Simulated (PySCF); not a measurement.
## Electronic structure of C6H10OSi in real space

```xyz
18

C    -2.1387   -0.2424   -0.7730
C    -1.8906   -0.3974    0.7207
C    -0.5918    0.2787    1.1624
Si    0.9642   -0.4968    0.3943
C     2.5828    0.5025    0.5252
C     2.7467    0.7109   -0.7919
C     1.5729    0.0385   -1.3849
O     1.2348   -0.0804   -2.5358
H    -1.3415   -0.7064   -1.3486
H    -2.1826    0.8102   -1.0437
H    -3.0810   -0.7074   -1.0542
H    -2.7271    0.0433    1.2701
H    -1.8535   -1.4587    0.9766
H    -0.6434    1.3413    0.9145
H    -0.5143    0.2162    2.2501
H     1.0770   -1.9216    0.7209
H     3.2468    0.8427    1.3037
H     3.5306    1.2330   -1.3180
```

Geometry: GFN2-xTB.

Method: PySCF 2.14.0, CAM-B3LYP/def2-SVPD, SCF density, gas phase.

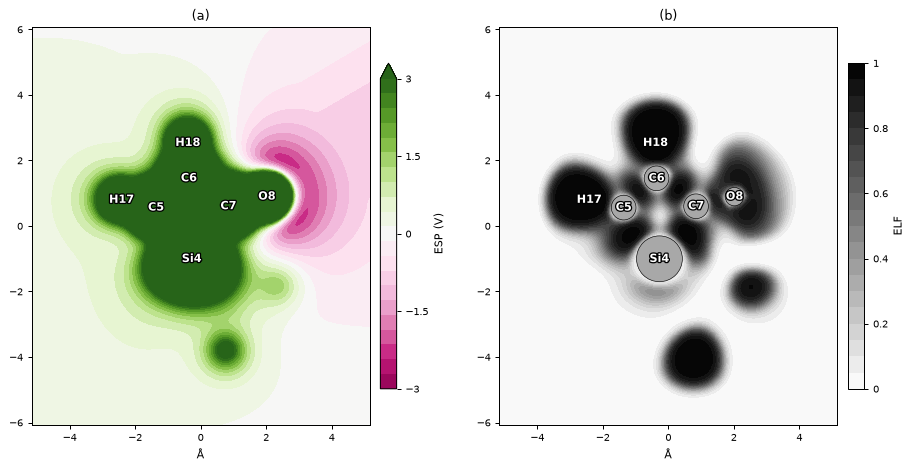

Figure 1. (a) molecular electrostatic potential; (b) ELF on the plane of atoms C6, C5 and H17. Grey discs cover the atomic cores in the ELF map.

### Read the bonding off the picture.

Atoms in the plane: Si, C, O and H.
C–O (1.21 Å): the ELF peaks at about 0.90 between the atoms: a short, multiple covalent bond.
C–C (1.34 Å): the ELF peaks at about 0.95 between the atoms (a short, multiple covalent bond).
C–Si (1.91 Å): the ELF peaks at about 0.95 between the atoms; localised, covalent bonding.
C–H (1.08 Å): the ELF climbs to about 1 towards the hydrogen, as it does in any bond to H; an ordinary covalent bond to hydrogen.
C–C (1.48 Å): the ELF peaks at about 0.95 between the atoms: a covalent bond.
The ELF also peaks beside O8, away from the bonds: lone-pair regions.
In this plane, outside the dense part of the molecule, the potential is most negative (−2.3 V) near O8.

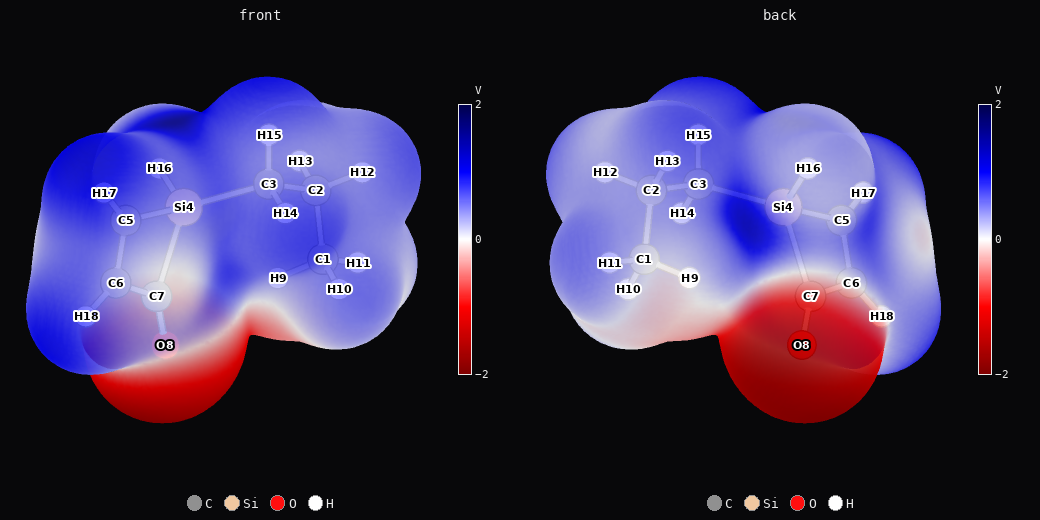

Figure 2. The electrostatic potential painted on the density surface at 0.002 e/bohr³, seen from the front and from behind; the colour scale runs from red (negative) to blue (positive).

### Describe the electrostatic potential map.

The most negative region (about −1.9 V, or −44 kcal/mol for a unit charge) lies over O8, the most positive (about +1.4 V, or +32 kcal/mol for a unit charge) over Si4. O8 is a likely acceptor of a hydrogen bond.

### How polar is the molecule by this calculation?

Its dipole moment is 3.63 D.

Time and hardware: the TDDFT CAM-B3LYP/def2-SVPD run behind this (18 atoms in its input) took 2.3 min of wall time on one thread of Arm Neoverse N1, with a peak memory of 1.2 GiB. The host was shared, so the time is rough.
